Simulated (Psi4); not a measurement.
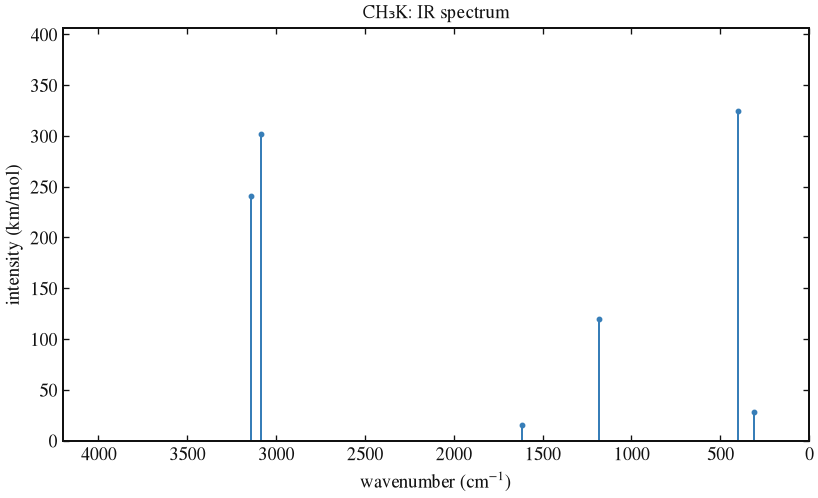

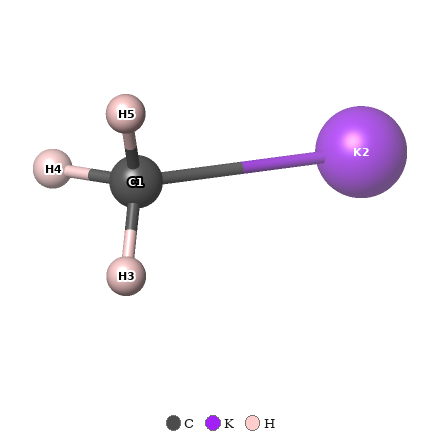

Infrared spectrum of CH₃K, SMILES [CH3][K], singlet. Unscaled harmonic wavenumbers and double-harmonic intensities, HF/6-31G(d) in Psi4, at a geometry relaxed at this level, isolated molecule. Modes within 2 cm⁻¹ of each other count as one line, with their intensities summed.

Which lines are the most intense?

398.7 cm⁻¹ (324.8 km/mol), 3082.4 cm⁻¹ (301.4 km/mol) and 3141.1 cm⁻¹ (241.1 km/mol).

List the modes.

| cm⁻¹ | km/mol |
| --- | --- |
| 311.9 | 27.7 |
| 398.7 (×2) | 324.8 |
| 1180.2 | 119.7 |
| 1614.8 (×2) | 15.5 |
| 3082.4 | 301.4 |
| 3141.1 (×2) | 241.1 |

Note: double-zeta basis; Hartree-Fock puts harmonic wavenumbers well above measured bands, often by about a tenth and by far more where static correlation matters.

Cost: the Psi4 run behind this (5 atoms in its input) took 4.5 s of wall time on one thread of Intel Xeon 6975P-C (Granite Rapids). The host was shared with other jobs, which can slow a run.
